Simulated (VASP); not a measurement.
# Initial- and final-state core-level shifts of Mo20Se

Aim: how the core levels of Mo20Se differ from atom to atom, with and without the screening of the hole.

Method: PBE, no spin polarisation; plane waves and PAW (Se, Mo_sv), in the first sound run; inputs show where later runs differ, in VASP 6.6.1.

## (1) Starting point

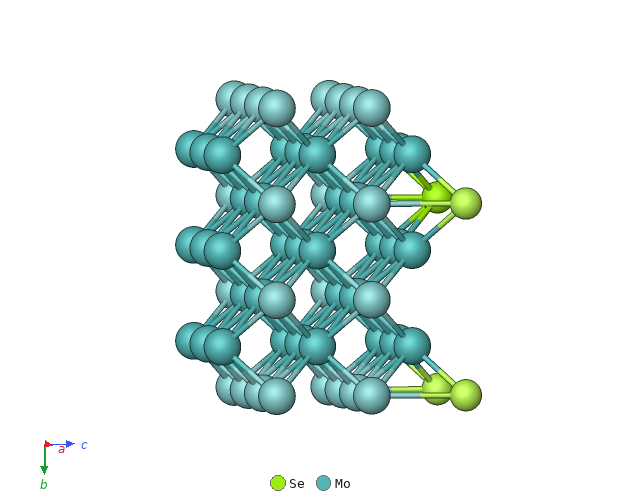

The cell as given, from the side, with the c axis across the page (selenium green, molybdenum teal). Some periodic images of atoms are drawn too.

The cell holds 21 atoms: 1 Se and 20 Mo. Its edges and angles: a = 6.320 Å, b = 6.320 Å, c = 22.870 Å, α = 90.0°, β = 90.0°, γ = 90.0°. It derives from Mo. Adsorbate: added Se, site hollow, coverage in monolayers 0.25, cell 2x2, faces one. Regions: adsorbate, 1 atom (1 Se); layer 1, 4 atoms (4 Mo); layer 2, 4 atoms (4 Mo); layer 3, 4 atoms (4 Mo); other layers, 8 atoms (8 Mo). Vacuum lies along c.

## (2) Relaxation

The free atoms are relaxed first inside the given cell, which is kept (ISIF = 0), since local probes depend on the positions.

INCAR reads:

```
SYSTEM = Mo20Se
PREC = Normal
ENCUT = 330
EDIFF = 1E-05
NELM = 100
ISMEAR = 0
SIGMA = 0.1
LREAL = Auto
ALGO = Fast
GGA = PE
NBANDS = 177
LASPH = .TRUE.
LWAVE = .FALSE.
LCHARG = .FALSE.
NCORE = 8
IBRION = 2
NSW = 50
ISIF = 0
EDIFFG = -0.05
```

POSCAR reads:

```
Mo20Se
1.0
    6.3200000000      0.0000000000      0.0000000000
    0.0000000000      6.3200000000      0.0000000000
    0.0000000000      0.0000000000     22.8700000000
Se Mo
1 20
Selective dynamics
Direct
    0.2511977960      0.2500000000      0.6720594670  T T T
    0.0000000000      0.0000000000      0.6042850900  T T T
    0.5000000000      0.0000000000      0.6042850900  T T T
    0.0000000000      0.5000000000      0.6042850900  T T T
    0.5000000000      0.5000000000      0.6042850900  T T T
    0.2500000000      0.2500000000      0.5351989510  T T T
    0.7500000000      0.2500000000      0.5351989510  T T T
    0.2500000000      0.7500000000      0.5351989510  T T T
    0.7500000000      0.7500000000      0.5351989510  T T T
    0.0000000000      0.0000000000      0.4661128120  F F F
    0.5000000000      0.0000000000      0.4661128120  F F F
    0.0000000000      0.5000000000      0.4661128120  F F F
    0.5000000000      0.5000000000      0.4661128120  F F F
    0.2500000000      0.2500000000      0.3970266720  F F F
    0.7500000000      0.2500000000      0.3970266720  F F F
    0.2500000000      0.7500000000      0.3970266720  F F F
    0.7500000000      0.7500000000      0.3970266720  F F F
    0.0000000000      0.0000000000      0.3279405330  F F F
    0.5000000000      0.0000000000      0.3279405330  F F F
    0.0000000000      0.5000000000      0.3279405330  F F F
    0.5000000000      0.5000000000      0.3279405330  F F F
```

KPOINTS reads:

```
Automatic mesh
0
Gamma
3 3 1
0 0 0
```

Potentials, in the order of the species: Se and Mo_sv (PBE family, release 64).

Started as:

```sh
$ mpirun -np 8 vasp_std
```

The log of the run:

```text
[banner, memory and clock lines left out]
running    8 mpi-ranks, on    1 nodes
 distrk:  each k-point on    8 cores,    1 groups
 distr:  one band on    8 cores,    1 groups

 POSCAR found type information on POSCAR SeMo
 POSCAR found :  2 types and      21 ions
|                                                                             |
|           W    W    AA    RRRRR   N    N  II  N    N   GGGG   !!!           |
|           W    W   A  A   R    R  NN   N  II  NN   N  G    G  !!!           |
|           W    W  A    A  R    R  N N  N  II  N N  N  G       !!!           |
|           W WW W  AAAAAA  RRRRR   N  N N  II  N  N N  G  GGG   !            |
|           WW  WW  A    A  R   R   N   NN  II  N   NN  G    G                |
|           W    W  A    A  R    R  N    N  II  N    N   GGGG   !!!           |
|                                                                             |
|     For optimal performance we recommend to set                             |
|       NCORE = 2 up to number-of-cores-per-socket                            |
|     NCORE specifies how many cores store one orbital (NPAR=cpu/NCORE).      |
|     This setting can greatly improve the performance of VASP for DFT.       |
|     The default, NCORE=1 might be grossly inefficient on modern             |
|     multi-core architectures or massively parallel machines. Do your        |
|     Unfortunately you need to use the default for GW and RPA                |
|     calculations (for HF NCORE is supported but not extensively tested      |
|     yet).                                                                   |
|                                                                             |

 LDA part: xc-table for (Slater+PW92), standard interpolation
 POSCAR, INCAR and KPOINTS ok, starting setup
 FFT: planning ... GRIDC
 FFT: planning ... GRID_SOFT
 FFT: planning ... GRID
 WAVECAR not read
 entering main loop
       N       E                     dE             d eps       ncg     rms          rms(c)
DAV:   1     0.217206294973E+04    0.21721E+04   -0.15563E+05  2000   0.105E+03
DAV:   2    -0.125516278805E+03   -0.22976E+04   -0.22148E+04  1639   0.367E+02
DAV:   3    -0.223309157957E+03   -0.97793E+02   -0.93333E+02  1856   0.596E+01
DAV:   4    -0.227804179051E+03   -0.44950E+01   -0.43458E+01  1880   0.925E+00
DAV:   5    -0.227997319211E+03   -0.19314E+00   -0.19045E+00  1904   0.157E+00    0.541E+01
RMM:   6    -0.235115813259E+03   -0.71185E+01   -0.15297E+02  1660   0.184E+01    0.319E+01
RMM:   7    -0.266403298669E+03   -0.31287E+02   -0.63391E+01  1556   0.149E+01    0.374E+01
RMM:   8    -0.256683892006E+03    0.97194E+01   -0.48568E+01  1633   0.102E+01    0.336E+01
RMM:   9    -0.210539442010E+03    0.46144E+02   -0.15709E+01  1506   0.700E+00    0.124E+01
RMM:  10    -0.208517193944E+03    0.20222E+01   -0.46107E+00  1651   0.352E+00    0.664E+00
RMM:  11    -0.208514664477E+03    0.25295E-02   -0.14602E+00  1851   0.125E+00    0.594E+00
RMM:  12    -0.208553328478E+03   -0.38664E-01   -0.23719E-01  1806   0.705E-01    0.561E+00
RMM:  13    -0.208743702146E+03   -0.19037E+00   -0.70166E-01  1831   0.141E+00    0.557E+00
RMM:  14    -0.208454932119E+03    0.28877E+00   -0.59092E-01  1883   0.136E+00    0.391E+00
RMM:  15    -0.208242165741E+03    0.21277E+00   -0.29315E-01  1780   0.862E-01    0.228E+00
RMM:  16    -0.208190081514E+03    0.52084E-01   -0.21725E-01  1839   0.516E-01    0.116E+00
RMM:  17    -0.208191756273E+03   -0.16748E-02   -0.63843E-02  1918   0.307E-01    0.889E-01
RMM:  18    -0.208189403329E+03    0.23529E-02   -0.28452E-02  1802   0.233E-01    0.517E-01
RMM:  19    -0.208189184980E+03    0.21835E-03   -0.16270E-02  1870   0.156E-01    0.241E-01
RMM:  20    -0.208190143056E+03   -0.95808E-03   -0.83954E-03  1883   0.110E-01    0.704E-02
RMM:  21    -0.208190860260E+03   -0.71720E-03   -0.34128E-03  1880   0.617E-02    0.808E-02
RMM:  22    -0.208191137244E+03   -0.27698E-03   -0.10615E-03  1425   0.361E-02    0.748E-02
RMM:  23    -0.208191266746E+03   -0.12950E-03   -0.38575E-04  1347   0.239E-02    0.424E-02
RMM:  24    -0.208191423246E+03   -0.15650E-03   -0.17904E-04  1328   0.146E-02    0.202E-02
RMM:  25    -0.208191557321E+03   -0.13407E-03   -0.81230E-05  1219   0.103E-02    0.899E-03
RMM:  26    -0.208191646216E+03   -0.88896E-04   -0.33132E-05   962   0.523E-03    0.485E-03
RMM:  27    -0.208191686482E+03   -0.40266E-04   -0.15127E-05   789   0.381E-03    0.254E-03
RMM:  28    -0.208191707745E+03   -0.21264E-04   -0.85317E-06   554   0.263E-03    0.139E-03
RMM:  29    -0.208191717863E+03   -0.10117E-04   -0.45437E-06   458   0.220E-03    0.130E-03
RMM:  30    -0.208191729390E+03   -0.11528E-04   -0.32684E-06   459   0.214E-03    0.621E-04
RMM:  31    -0.208191738273E+03   -0.88833E-05   -0.19359E-06   514   0.212E-03
   1 F= -.20819174E+03 E0= -.20811026E+03  d E =-.208192E+03
 curvature:   0.00 expect dE= 0.000E+00 dE for cont linesearch  0.000E+00
 trial: gam= 0.00000 g(F)=  0.319E+00 g(S)=  0.000E+00 ort = 0.000E+00 (trialstep = 0.100E+01)
 search vector abs. value=  0.319E+00
 bond charge predicted
       N       E                     dE             d eps       ncg     rms          rms(c)
DAV:   1    -0.208071273081E+03    0.12046E+00   -0.10065E+02  1418   0.356E+01    0.244E+00
RMM:   2    -0.208556352450E+03   -0.48508E+00   -0.35877E+00  1430   0.558E+00    0.262E+00
RMM:   3    -0.208581302544E+03   -0.24950E-01   -0.49613E-01  1612   0.176E+00    0.253E+00
RMM:   4    -0.208455664617E+03    0.12564E+00   -0.17303E-01  1660   0.870E-01    0.988E-01
RMM:   5    -0.208436106624E+03    0.19558E-01   -0.63812E-02  1603   0.511E-01    0.505E-01
RMM:   6    -0.208438051363E+03   -0.19447E-02   -0.18996E-02  1763   0.263E-01    0.289E-01
RMM:   7    -0.208438696684E+03   -0.64532E-03   -0.73342E-03  1716   0.154E-01    0.180E-01
RMM:   8    -0.208439392712E+03   -0.69603E-03   -0.39103E-03  1789   0.999E-02    0.220E-01
RMM:   9    -0.208438694077E+03    0.69864E-03   -0.14409E-03  1598   0.655E-02    0.677E-02
RMM:  10    -0.208438711380E+03   -0.17304E-04   -0.68982E-04  1697   0.351E-02    0.527E-02
RMM:  11    -0.208438683769E+03    0.27611E-04   -0.21828E-04  1353   0.212E-02    0.184E-02
RMM:  12    -0.208438696676E+03   -0.12907E-04   -0.97192E-05  1136   0.109E-02    0.113E-02
RMM:  13    -0.208438704669E+03   -0.79931E-05   -0.34287E-05   977   0.724E-03
   2 F= -.20843870E+03 E0= -.20836827E+03  d E =-.246966E+00
[... from here on, the cycles between the ionic steps are left out ...]
   3 F= -.20850954E+03 E0= -.20844625E+03  d E =-.317799E+00
   4 F= -.20851138E+03 E0= -.20844709E+03  d E =-.319643E+00
   5 F= -.20854054E+03 E0= -.20847774E+03  d E =-.291540E-01
   6 F= -.20855582E+03 E0= -.20849442E+03  d E =-.444377E-01
   7 F= -.20857067E+03 E0= -.20850932E+03  d E =-.148517E-01
   8 F= -.20857438E+03 E0= -.20851307E+03  d E =-.185597E-01
   9 F= -.20857447E+03 E0= -.20851318E+03  d E =-.186491E-01
  10 F= -.20857963E+03 E0= -.20851895E+03  d E =-.516211E-02
  11 F= -.20858188E+03 E0= -.20852166E+03  d E =-.741608E-02
  12 F= -.20858780E+03 E0= -.20852704E+03  d E =-.591597E-02
  13 F= -.20860122E+03 E0= -.20853766E+03  d E =-.193401E-01
  14 F= -.20857945E+03 E0= -.20851183E+03  d E =0.243456E-02
  15 F= -.20860309E+03 E0= -.20853841E+03  d E =-.212105E-01
  16 F= -.20860618E+03 E0= -.20854085E+03  d E =-.308090E-02
  17 F= -.20861466E+03 E0= -.20854780E+03  d E =-.115677E-01
  18 F= -.20862448E+03 E0= -.20855677E+03  d E =-.213884E-01
  19 F= -.20863536E+03 E0= -.20856759E+03  d E =-.108811E-01
  20 F= -.20864413E+03 E0= -.20857525E+03  d E =-.196433E-01
  21 F= -.20864483E+03 E0= -.20857140E+03  d E =-.203479E-01
  22 F= -.20864668E+03 E0= -.20857528E+03  d E =-.221943E-01
  23 F= -.20864887E+03 E0= -.20857761E+03  d E =-.218762E-02
  24 F= -.20864938E+03 E0= -.20857823E+03  d E =-.270181E-02
  25 F= -.20865010E+03 E0= -.20857903E+03  d E =-.721118E-03
  26 F= -.20865108E+03 E0= -.20858019E+03  d E =-.170204E-02
 curvature:  -1.85 expect dE=-0.583E-03 dE for cont linesearch -0.403E-05
 trial: gam= 0.27640 g(F)=  0.315E-03 g(S)=  0.000E+00 ort = 0.528E-04 (trialstep = 0.124E+01)
 search vector abs. value=  0.442E-03
 bond charge predicted
       N       E                     dE             d eps       ncg     rms          rms(c)
DAV:   1    -0.208650856197E+03    0.22990E-03   -0.17402E-01  1454   0.141E+00    0.739E-02
RMM:   2    -0.208651435190E+03   -0.57899E-03   -0.55769E-03  1395   0.214E-01    0.696E-02
RMM:   3    -0.208651545710E+03   -0.11052E-03   -0.73862E-04  1569   0.652E-02    0.812E-02
RMM:   4    -0.208651405410E+03    0.14030E-03   -0.21420E-04  1539   0.298E-02    0.346E-02
RMM:   5    -0.208651391161E+03    0.14248E-04   -0.73689E-05  1255   0.166E-02    0.193E-02
RMM:   6    -0.208651408400E+03   -0.17239E-04   -0.34695E-05  1054   0.104E-02    0.221E-02
RMM:   7    -0.208651407693E+03    0.70763E-06   -0.14542E-05   880   0.729E-03
  27 F= -.20865141E+03 E0= -.20858065E+03  d E =-.326341E-03
 trial-energy change:   -0.000326  1 .order   -0.000306   -0.000408   -0.000204
 step:   2.4834(harm=  2.4834)  dis= 0.00706  next Energy=  -208.651490 (dE=-0.409E-03)
 reached required accuracy - stopping structural energy minimisation
```

Wall time 5 min (8 MPI ranks of Intel Xeon Platinum 8559C (Emerald Rapids), shared host); peak memory 1.2 GiB.

Lines that name or quote the potential files are left out of all logs, and their timing lines are given in words.

(Continued in part 2 of 4.)

[Lines on the potential files, build, host, timing and source positions are cut from VASP's logs without a mark.]

[Logs are printed without paths, hosts, clocks, repeated set-up lines and the standing remarks that a program may print on its own settings, such as how far it seeks lower states.]

[Hosts, paths, dates, database ids (printed as entryN), source tags and the programs' standing remarks are cut or masked in the printed files.]
